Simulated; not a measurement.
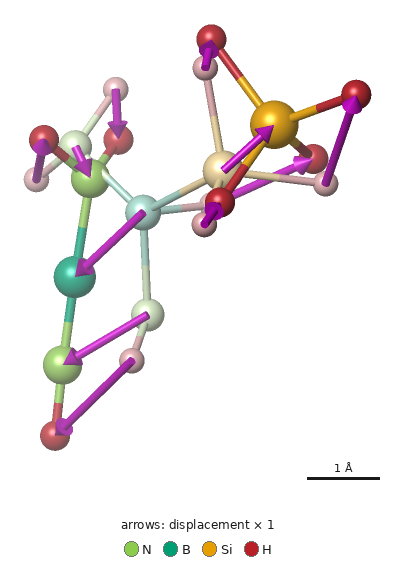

This is a relaxation of BSiN2H7. The starting structure is drawn faded, the final one solid; purple arrows show the displacements, at their true length. The two geometries are superimposed by the best rigid fit.

Style: ball-and-stick. Shown from a free direction.

The run was meant to prepare an end point of a later path (hydrogen shift) calculation, from a guessed geometry; whether the relaxed structure still is that end point isn't judged here.

Method: UKS PBE0/def2-SVP. (collinear spin; force threshold 0.02 eV/Å; at most 50 steps)

Describe the change and its energy.

The atom that moves furthest after the best rigid fit is an H atom (2.01 Å). Largest moves by element: H 2.01 Å, B 1.49 Å, N 1.43 Å, Si 0.96 Å. Among the contacts that change: B–H 1.170 → 3.806 Å, B–Si 1.961 → 4.105 Å, H–Si 2.222 → 1.491 Å, B–N 1.501 → 1.248 Å. New bonds form: H–Si (2.22 → 1.49 Å). Bonds break: B–H (1.17 → 3.81 Å), B–Si (1.96 → 4.10 Å). Among the angles between lasting bonds that change: B–N–H 107.2° → 177.4°, N–B–N 119.3° → 178.7°, B–N–H 108.5° → 119.3°. Over 37 accepted moves (39 points after the start) the energy falls by 399.4 kJ/mol. The largest force component goes from 3.2 to 0.019 eV/Å. The line search rejected the trial steps at points 13, 29 of the run, counted from 0.

The PBE0/def2-SVP relaxation behind this (11 atoms in its input) needed 1.8 min (wall time) on 2 threads of Arm Neoverse V2, with a peak memory of 0.28 GiB. Launch command: `dft run input.yaml --threads 2 --pin off --max-ram 3072MiB --backend cpu --events-out ev --progress --plain --runs-dir out`. The host was shared with other jobs. The program was a development build.
